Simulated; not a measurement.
Run report: La$_{3}$P$_{3}$O, single-point calculation

System: La$_{3}$P$_{3}$O (slab, 7 atoms in the cell).
Method: DFT PBE, scalar-relativistic, plane waves, PAW, no spin polarisation.

It belongs to a series of runs on one base structure; here: O lifted by +0.70 A from its best place. Figures and captions count atoms from 1; the log counts them from 0 in places.

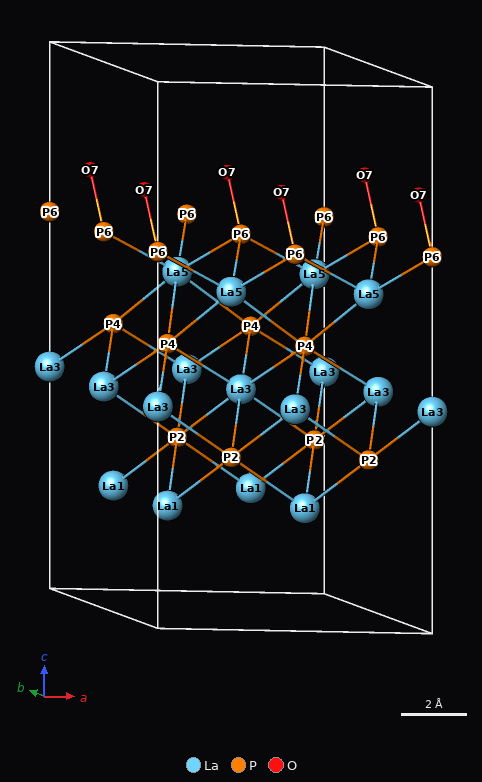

**Figure 1.** The structure (ball-and-stick view of the 2 × 2 repeat of the cell, with the vacuum cut short, seen slightly off an axis; atoms are numbered from 1 in the order of the input). Near neighbours in the crystal (not all of them lie inside the picture): La has 3 P at 3.03 Å; P has 6 La at 2.93 to 3.10 Å; La has 6 P at 2.84 to 3.10 Å; P has 3 La at 2.84 Å and 1 O at 2.08 Å; O has 1 P at 2.08 Å.

**Input file**
```yaml
crystal:
  lattice:
    - [4.280322271, 0.0, 0.0]
    - [-2.1401611355, 3.7068678231, 0.0]
    - [0.0, 0.0, 27.7371712489]
  atoms:
    - { symbol: La, position: [0.3333333333, 0.6666666667, 0.3064479764] }
    - { symbol: P, position: [0.6666666667, 0.3333333333, 0.3694477046] }
    - { symbol: La, position: [0.0, 0.0, 0.4324474328] }
    - { symbol: P, position: [0.3333333333, 0.6666666667, 0.489435668] }
    - { symbol: La, position: [0.6666666667, 0.3333333333, 0.5567400001] }
    - { symbol: P, position: [0.0, 0.0, 0.6074909442] }
    - { symbol: O, position: [0.0, 0.25, 0.6718154025] }
basis:
  ecutwfc: 420
kpoints:
  mp_grid: { grid: [9, 9, 1] }
hamiltonian:
  xc: pbe
scf:
  occupations: { method: gaussian, width: 0.1 }
output:
  forces: true
  eigenvalues: true
  write_density: true
  write_potential: true
  elf: true
  volumetric_format: npy
efield:
  axis: 3
  dipole_correction: true
  ramp_width: 0.04
```

Machine: 2 threads of Arm Neoverse V1, 24 GiB of memory available, shared host.

Launch command:
```bash
dft run input.yaml --threads 2 --pin off --max-ram 5632MiB --backend cpu --events-out ev --progress --plain --runs-dir out
```

**The program's output**
```
Engine: dft, aarch64-unknown-linux-gnu
Pseudopotentials: kind: paw
Pseudopotential: La, paw, valence charge 11, recommended cutoff 420 eV (normal), La.paw
Pseudopotential: P, paw, valence charge 5, recommended cutoff 420 eV (normal), P.paw
Pseudopotential: O, paw, valence charge 6, recommended cutoff 420 eV (normal), O.paw
Functional definition: PBE
  parameter kappa = 0.804
  parameter beta = 0.06672455060314922
  exchange = pbe_x(kappa = kappa, mu = beta*pi^2/3)
  correlation = pbe_c(beta = beta)
Crystal: 7 atoms, lattice volume = 440.094 Å³
Basis set: ecut = 420 eV, 8559 PW (Γ), exchange–correlation on 60×60×384 points (8 copies of the dense FFT grid, shifted against one another)
Bands: 34, of which v1, the nominal top of the filled ones, is band 27 counted from 1 (26 counted from 0)
Symmetry: 1 space group operations
Space group: P1 (ITA 1), of the structure as read, at distance tolerance 7.6e-5 Å
k-points: 41 of 81 (time reversal used)
Non-local potential: La, projectors of the file, l = 0: 3, l = 1: 2, l = 2: 2, l = 3: 3
Non-local potential: P, projectors of the file, l = 0: 2, l = 1: 2, l = 2: 2
Non-local potential: O, projectors of the file, l = 0: 2, l = 1: 2, l = 2: 1
PAW form: soft (Blöchl's): semilocal exchange-correlation on the pseudo side does not see the compensation charge
PAW one-centre angular grid: La, 590 points (default); XC on 64 Gauss nodes
PAW one-centre angular grid: P, 110 points (default); XC on 64 Gauss nodes
PAW one-centre angular grid: O, 110 points (default); XC on 64 Gauss nodes
Initial density: superposition of atomic densities (neutral atoms: chi_scale 0, normalization atom), corrected by the library's trained network
Initial wavefunctions: pseudopotential atomic-orbital guess
Functional: x = pbe(κ = 0.804, μ = 0.2195149727645171), c = pbe(β = 0.06672455060314922)
SCF iter   1: F=—  HF=-21587.481573 eV  |F-HF|=—  |Δ(HF+E_count)|=         —  Δρ=4.21e-2  dr2=9.28e1  ethr=1.77e-3  p=-0.518 e·Å  D=-2.13e-1 V/Å  ΔV_dip=5.90 eV  dr2_dipole=6.04e1  V_vac-E_F(+/−)=8.61/2.71 eV  ⟨swp⟩=8.3  Hψ=7843  notcnv=0
efield: sawtooth ramp at fractional position 0.9691 (placed from the atoms, in the widest stretch of the axis that holds none; the zero of the levels goes with the place), width 0.0400; the density the first Hamiltonian is built on has a dipole p = -0.518 e·Å; the dipole correction subtracts the counter field D = -2.13e-1 V/Å, which shifts the + side's vacuum level by +5.90 eV against the − side's; the planar-averaged density in the ramp window peaks in size at 1.3e-5 e/Å³
preconditioner: auto → LDOS  [metal: Δε(μ)=0.009 eV  Ē_g=8.003 eV  σ=0.100 eV  W_gap=0.05  n_scr=70 (ndim 8)  ℏωp=11.5 eV  f_vac=0.511  D(μ)=10.80/eV (n_scr^D=84)  β→1.0]
SCF iter   2: F=—  HF=-21586.865524 eV  |F-HF|=—  |Δ(HF+E_count)|=   6.16e-1  Δρ=2.02e-2  dr2=1.56e0  ethr=1.77e-3  p=-0.448 e·Å  D=-1.84e-1 V/Å  ΔV_dip=5.10 eV  dr2_dipole=4.13e-1  V_vac-E_F(+/−)=8.30/3.19 eV  ⟨swp⟩=3.2  Hψ=2451  notcnv=0  defer=6
SCF iter   3: F=—  HF=-21586.859032 eV  |F-HF|=—  |Δ(HF+E_count)|=   6.49e-3  Δρ=6.33e-3  dr2=2.10e-1  ethr=1.77e-3  p=-0.447 e·Å  D=-1.84e-1 V/Å  ΔV_dip=5.09 eV  dr2_dipole=8.74e-4  V_vac-E_F(+/−)=8.27/3.18 eV  ⟨swp⟩=3.4  Hψ=1801  notcnv=0  defer=6
SCF iter   4: F=—  HF=-21586.927410 eV  |F-HF|=—  |Δ(HF+E_count)|=   6.84e-2  Δρ=4.96e-3  dr2=4.52e-1  ethr=3.88e-4  p=-0.439 e·Å  D=-1.80e-1 V/Å  ΔV_dip=5.00 eV  dr2_dipole=2.58e-1  V_vac-E_F(+/−)=8.26/3.25 eV  ⟨swp⟩=2.2  Hψ=1724  notcnv=0  defer=8  recentre
SCF iter   5: F=—  HF=-21586.932539 eV  |F-HF|=—  |Δ(HF+E_count)|=   5.13e-3  Δρ=1.99e-3  dr2=3.73e-2  ethr=3.88e-4  p=-0.434 e·Å  D=-1.78e-1 V/Å  ΔV_dip=4.95 eV  dr2_dipole=4.78e-3  V_vac-E_F(+/−)=8.23/3.28 eV  ⟨swp⟩=2.7  Hψ=1717  notcnv=0  defer=22
SCF iter   6: F=—  HF=-21586.933347 eV  |F-HF|=—  |Δ(HF+E_count)|=   8.08e-4  Δρ=7.59e-4  dr2=1.25e-2  ethr=6.92e-5  p=-0.432 e·Å  D=-1.77e-1 V/Å  ΔV_dip=4.92 eV  dr2_dipole=4.38e-3  V_vac-E_F(+/−)=8.23/3.31 eV  ⟨swp⟩=2.1  Hψ=1825  notcnv=0  defer=29
SCF iter   7: F=—  HF=-21586.933650 eV  |F-HF|=—  |Δ(HF+E_count)|=   3.03e-4  Δρ=4.67e-4  dr2=3.01e-3  ethr=2.32e-5  p=-0.433 e·Å  D=-1.78e-1 V/Å  ΔV_dip=4.94 eV  dr2_dipole=1.24e-3  V_vac-E_F(+/−)=8.23/3.29 eV  ⟨swp⟩=1.4  Hψ=1535  notcnv=0  defer=29
SCF iter   8: F=—  HF=-21586.933739 eV  |F-HF|=—  |Δ(HF+E_count)|=   8.92e-5  Δρ=1.88e-4  dr2=7.19e-4  ethr=5.58e-6  p=-0.434 e·Å  D=-1.79e-1 V/Å  ΔV_dip=4.95 eV  dr2_dipole=3.62e-4  V_vac-E_F(+/−)=8.23/3.28 eV  ⟨swp⟩=1.7  Hψ=1543  notcnv=0  defer=29
SCF iter   9: F=—  HF=-21586.933740 eV  |F-HF|=—  |Δ(HF+E_count)|=   8.35e-7  Δρ=7.53e-5  dr2=7.80e-5  ethr=1.33e-6  p=-0.435 e·Å  D=-1.79e-1 V/Å  ΔV_dip=4.96 eV  dr2_dipole=3.88e-5  V_vac-E_F(+/−)=8.24/3.28 eV  ⟨swp⟩=1.7  Hψ=1551  notcnv=0  defer=29
SCF iter  10: F=—  HF=-21586.933651 eV  |F-HF|=—  |Δ(HF+E_count)|=   8.83e-5  Δρ=2.52e-5  dr2=1.21e-5  ethr=1.44e-7  p=-0.435 e·Å  D=-1.79e-1 V/Å  ΔV_dip=4.96 eV  dr2_dipole=6.89e-6  V_vac-E_F(+/−)=8.23/3.28 eV  ⟨swp⟩=2.0  Hψ=1972  notcnv=0  defer=27
SCF iter  11: F=—  HF=-21586.933653 eV  |F-HF|=—  |Δ(HF+E_count)|=   1.22e-6  Δρ=1.10e-5  dr2=1.03e-6  ethr=2.24e-8  p=-0.435 e·Å  D=-1.79e-1 V/Å  ΔV_dip=4.96 eV  dr2_dipole=1.75e-7  V_vac-E_F(+/−)=8.23/3.28 eV  ⟨swp⟩=1.9  Hψ=1685  notcnv=0  defer=27
SCF iter  12: F=—  HF=-21586.933653 eV  |F-HF|=—  |Δ(HF+E_count)|=   1.84e-7  Δρ=5.03e-6  dr2=1.52e-7  ethr=1.91e-9  p=-0.435 e·Å  D=-1.79e-1 V/Å  ΔV_dip=4.96 eV  dr2_dipole=4.62e-8  V_vac-E_F(+/−)=8.23/3.28 eV  ⟨swp⟩=2.3  Hψ=2104  notcnv=0  defer=27
SCF iter  13: F=-21586.933653 eV  HF=-21586.933653 eV  |F-HF|=9.74e-8  |Δ(HF+E_count)|=   3.45e-9  Δρ=1.01e-6  dr2=1.36e-8  ethr=1.85e-10  p=-0.435 e·Å  D=-1.79e-1 V/Å  ΔV_dip=4.96 eV  dr2_dipole=6.76e-10  V_vac-E_F(+/−)=8.23/3.28 eV  ⟨swp⟩=20.3  Hψ=12992  notcnv=0
SCF 1 converged in 13 iterations: F = -21586.933653 eV  dr2 = 1.36e-8
  greatest PAW one-centre occupation: 0.972 electrons in one spin orbital (limit 2), on the La atom at site 0 (counted from 0), in its partial waves of l = 0
```

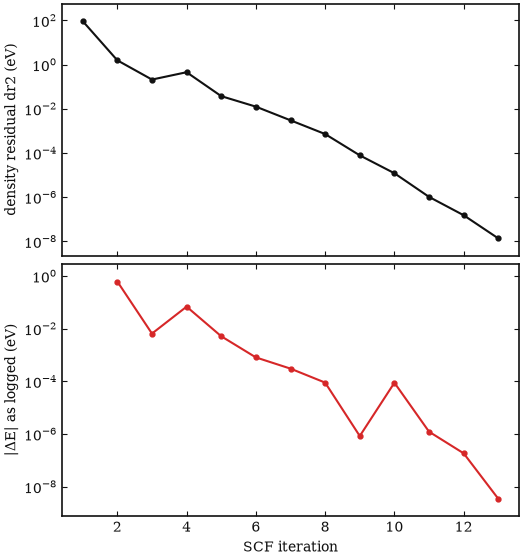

**Figure 2.** Convergence of the self-consistent field: density residual dr2 and size of the energy change against the SCF iteration. The residual comes down, with one marked jump up, by a factor of about 2, at step 4.

```
WARN: The output density's exchange-correlation potential varies sharply where the density is thin. Do not read a vacuum level from v_tot or v_xc, or from such a field of the output density. On a cell that repeats whose density bears no net charge and no dipole along the vacuum's axis use v_es (v_loc + v_h of the components); under efield.dipole_correction with no amplitude use v_es + v_field, which holds any external_charges[].barrier, or the levels of the report's work_function block, which leave it out; under a non-zero efield.amplitude the vacuum is tilted and has no level; on a cell that repeats and bears such a dipole with no correction it is tilted too, and efield.dipole_correction with no amplitude gives each side of its ramp a level where efield: is served; in a cell that repeats whose density bears a net charge (total_charge, or a fill off its count) it is curved and has none; of a slab under crystal.periodic whose density bears no net charge use v_es, which has a level on each side, short of where the two are joined; of another it falls or rises all the way out and has none; of a slab beside external_charges read slab_vacuum_level instead, which it has where they leave it neutral. The grid or the basis barely resolves most such structure, and the values can differ between equally converged runs; as a rule a tighter scf.convergence.dr2_threshold does not remove it. Where the density itself ripples (under the LDA too) a higher basis.ecutwfc lessens it. The files hold the spikes' plane waves up to the density's cutoff. Files: v_tot_of_output_density and the like, and their columns of v_z.tsv (output.write_potential); v_xc_of_output_density and the like, and their columns of v_comp_z.tsv (output.write_potential_components). Measured: with its Gaussian average of σ = 0.25 Å subtracted twice, the exchange-correlation potential is over 0.1 eV at 244 of the grid points where the equally averaged density (valence and model cores) is under 1e-3 e/Å³, and 0.375 eV at the most among them, at an averaged density of 7.7e-4 e/Å³. The input density's (outcome.potential() and, of a run that writes arrays, v_tot and v_xc) is over 0.1 eV, so measured, at 631 points of its own thin density, 0.376 eV at the most. See output.write_potential in the manual, Limitations
SCF converged after 13 iterations
Free energy (F): -21586.933653 eV
Harris-Foulkes:  -21586.933653 eV  (|F-HF|=9.74e-8)
Internal energy: -21586.882367 eV  (E = F + TS)
E sigma→0 (E₀):  -21586.908010 eV
Entropy (-TS):   -0.051286 eV (-7.327 meV/atom)
Fermi energy:    0.126650 eV
Dipole field:    D = -0.178777 V/Å  (p = -0.434805 e·Å, saw-weighted, corrected)
Work function:   Φ+ = 8.2340 eV   Φ− = 3.2752 eV
Levels:          The Fermi level and band energies are counted from a zero that moves with the ramp; work functions are not
--- Per-component energies (eV) ---
  E_band       = -604.521725
  E_kinetic    = 944.888306
  E_local      = -27440.532574  (includes V_loc(G=0)·N_el)
  E_nonlocal   = 437.329234
  E_hartree    = 13207.705081
  E_xc         = -669.677590
  E_vxc        = -710.045590  (∫ρ·V_xc dr)
  E_paw        = -18114.135498  (= ΣΔE_a)
  E_vpaw       = -247.698081  (= ΣTr[D̂ρ^β])
  E_aug_tail   = 0.002196  (compensation charges beyond the density's cutoff)
  E_efield     = 0.038866  (sawtooth field / dipole correction)
  E_vefield    = -3.881127  (∫n·V_field dr)
  E_ewald      = 10047.499610
  E_smearing   = -0.051286  (= −TS)
  E_closure    = -0.000000  (closes the sum)
  Σ components = -21586.933653   (vs F -21586.933653, Δ=0.00e0)
--- Forces (eV/Å), atoms counted from 1 ---
  atom   1  La     0.01589880    -0.01292485     0.96808245
  atom   2  P     -0.02891508     0.02167950    -1.17988315
  atom   3  La     0.04082554    -0.00109478    -0.03605680
  atom   4  P     -0.05824099    -0.02326832     0.46191706
  atom   5  La     0.15013016     0.37446494    -0.10297195
  atom   6  P     -1.30307370     1.76486360     4.93180296
  atom   7  O      1.18337762    -2.12372854    -5.04288232
  max |Σ_I F_I| component: 8.45e-6 eV/Å
--- Band table (eV; the first three rows and the last of 41) ---
  k-point 0: bands = ["-33.4325", "-31.9808", "-31.8278", "-17.2150", "-16.9270", "-16.9241", "-16.0756", "-15.8934", "-15.5809", "-15.5760", "-15.5603", "-15.4866", "-15.4152", "-9.4991", "-8.8944", "-8.1722", "-3.3030", "-2.7693", "-2.0651", "-2.0608", "-1.7032", "-1.5543", "-1.3078", "-0.7887", "-0.7775", "-0.3063", "-0.1293", "0.0131", "0.7632", "0.9436", "1.1115", "1.1738", "1.1905", "1.2282"]
  k-point 1: bands = ["-33.4295", "-31.9770", "-31.8241", "-17.2060", "-16.9698", "-16.9347", "-16.0545", "-15.8927", "-15.6518", "-15.5900", "-15.5630", "-15.5275", "-15.4310", "-9.3931", "-8.8449", "-8.2443", "-3.1657", "-2.7832", "-2.1310", "-2.0073", "-1.8169", "-1.5452", "-1.2316", "-1.0257", "-0.8345", "-0.2844", "-0.0817", "0.0515", "0.6746", "0.8730", "1.1299", "1.1648", "1.2137", "1.2396"]
  k-point 2: bands = ["-33.4218", "-31.9674", "-31.8147", "-17.1867", "-17.0743", "-16.9590", "-16.0073", "-15.9071", "-15.7976", "-15.6757", "-15.6219", "-15.5324", "-15.4619", "-9.1863", "-8.7216", "-8.3812", "-2.8568", "-2.7153", "-2.4204", "-1.9736", "-1.9260", "-1.5421", "-1.4112", "-1.1387", "-0.9131", "-0.1707", "-0.0434", "0.0413", "0.4082", "0.9272", "1.1197", "1.1683", "1.2429", "1.2663"]
  k-point 40: bands = ["-33.4087", "-31.9511", "-31.7985", "-17.2481", "-17.1274", "-17.0235", "-16.0951", "-15.9940", "-15.8433", "-15.7305", "-15.7013", "-15.5798", "-15.5262", "-9.1075", "-8.6254", "-8.2303", "-2.9954", "-2.6239", "-2.3126", "-2.0786", "-1.9326", "-1.5392", "-1.3993", "-1.3460", "-1.0533", "-0.2998", "0.0852", "0.2487", "0.3945", "0.9727", "1.1020", "1.1778", "1.2456", "1.3015"]
```

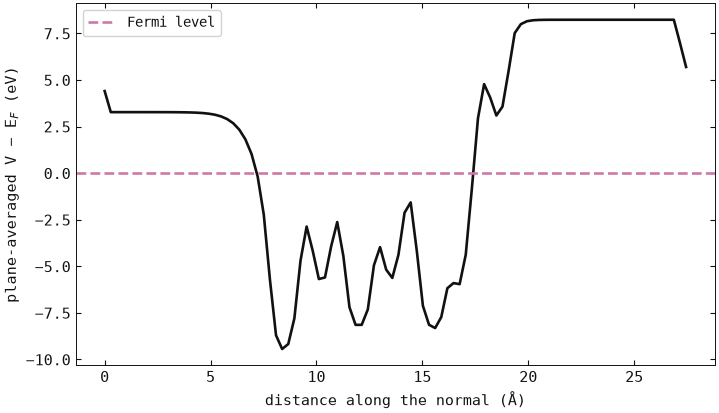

**Figure 3.** Plane average of the electrostatic potential energy of an electron across the cell, from the Fermi level. The vacuum level lies 8.23 eV above the Fermi level on the upper side and 3.28 eV on the lower.

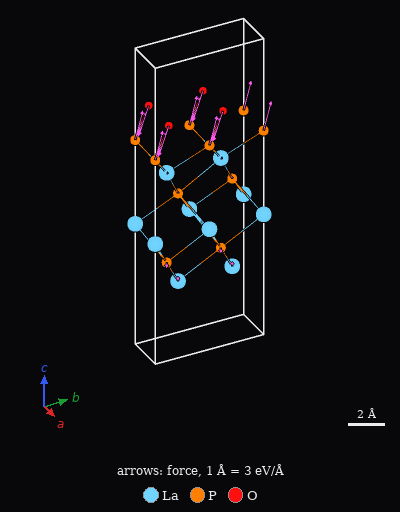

**Figure 4.** Forces on the atoms as pink arrows (ball-and-stick view of the 1 × 2 repeat of the cell, with the vacuum cut short, seen slightly off an axis); the smallest are left out. The largest act on O7 (5.60 eV/Å); P6 (5.40 eV/Å). Atoms are counted from 1 in the order of the input and aren't labelled in the picture. The geometry is not a stationary point of this energy.

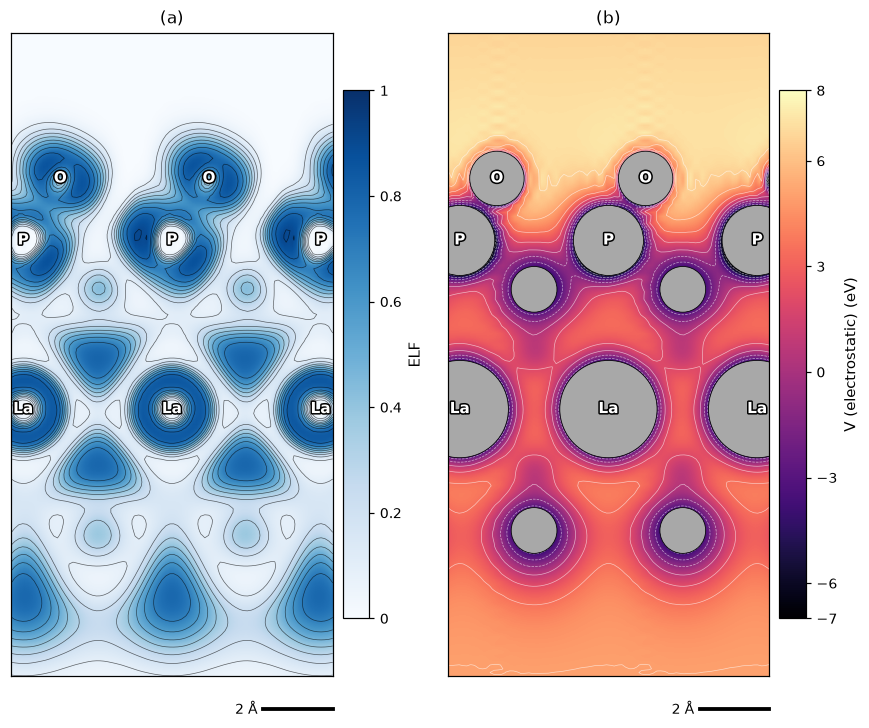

**Figure 5.** (a) ELF; (b) electrostatic potential energy of an electron on the (100) plane of the calculation cell, a cut from vacuum to vacuum. Grey discs, where drawn, cover atomic cores. The plane passes through La, P and O nuclei. The strong features right at La lie inside the PAW spheres (semicore, d or f shells) and say nothing about bonding. Core electrons are frozen (PAW), so the fields are smoothed inside the atomic spheres.

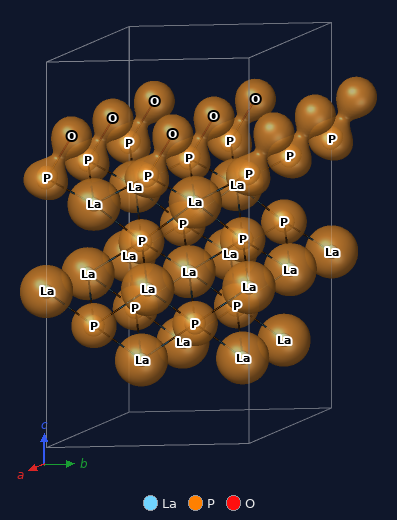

**Figure 6.** Isosurface of the valence pseudo-density at 0.5 e/Å³ (orange), seen slightly off an axis. Sticks mark near contacts. At this value the density breaks into separate islands; it holds about 55 % of the electrons treated as valence (semicore included). It is pinched off along the La–P (2.84 Å), La–P (2.93 Å) and La–P (3.03 Å) contacts. On the grid the lowest density along these lines, outside the cores, is 0.6 e/Å³ (P–O, 2.08 Å), 0.32 e/Å³ (La–P, 2.84 Å), 0.27 e/Å³ (La–P, 2.93 Å) and 0.22 e/Å³ (La–P, 3.03 Å).

**Key numbers**

- outcome: converged
- electrons treated: 54
- free energy: −21586.9337 eV
- work function, top face: 8.23 eV
- work function, bottom face: 3.28 eV
- Fermi energy: 0.127 eV
- gap on the k-point mesh: none (metallic)
- work function (upper face): 8.23 eV
- largest force (length of the vector): 5.598 eV/Å
- wall time: 54 s (CPU time 1.8 min)
- peak memory: 0.86 GiB

**Notes**

The program warns: the exchange-correlation potential is rough where the density is thin.
